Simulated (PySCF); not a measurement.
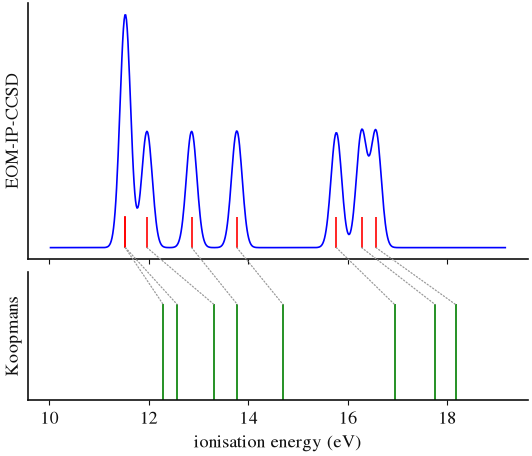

Valence photoelectron lines of CH₄BClO, SMILES COBCl: vertical EOM-IP-CCSD/aug-cc-pVDZ (frozen core, PySCF, at a PBE0-D3(BJ)/def2-SVP geometry (no frequency check); 8 lines, one for each of the 8 highest orbitals, so a line of a deeper orbital can be missing among them) above, Hartree-Fock orbital energies with the sign turned below, non-relativistic; dotted lines join each line to its leading orbital. Stick heights are one-hole weights (summed over degenerate lines), not cross-sections; Gaussian width 0.25 eV.

### Do correlation and relaxation change the order of the lines?

Not among these holes, which come in the order of the orbitals, HOMO, HOMO−1, HOMO−2, HOMO−3, HOMO−4, HOMO−5, HOMO−6, HOMO−7. Some lines lie within 0.1 eV of each other, so their order isn't settled.

### List the lines.

| hole | EOM-IP-CCSD (eV) | Koopmans (eV) | one-hole weight |
| --- | --- | --- | --- |
| HOMO | 11.53 | 12.29 | 0.96 |
| HOMO-1 | 11.53 | 12.57 | 0.95 |
| HOMO-2 | 11.97 | 13.31 | 0.95 |
| HOMO-3 | 12.86 | 13.78 | 0.95 |
| HOMO-4 | 13.77 | 14.70 | 0.96 |
| HOMO-5 | 15.77 | 16.94 | 0.94 |
| HOMO-6 | 16.28 | 17.76 | 0.95 |
| HOMO-7 | 16.57 | 18.17 | 0.94 |

Known limits of this run: small basis, so the lines can lie some tenths of an eV too low; one conformer of a flexible molecule.

Time and hardware: the PySCF run behind this (8 atoms in its input) took 1.9 min (wall time) on one thread of Arm Neoverse V1, with a peak memory of 1.9 GiB. The host was shared with other jobs.
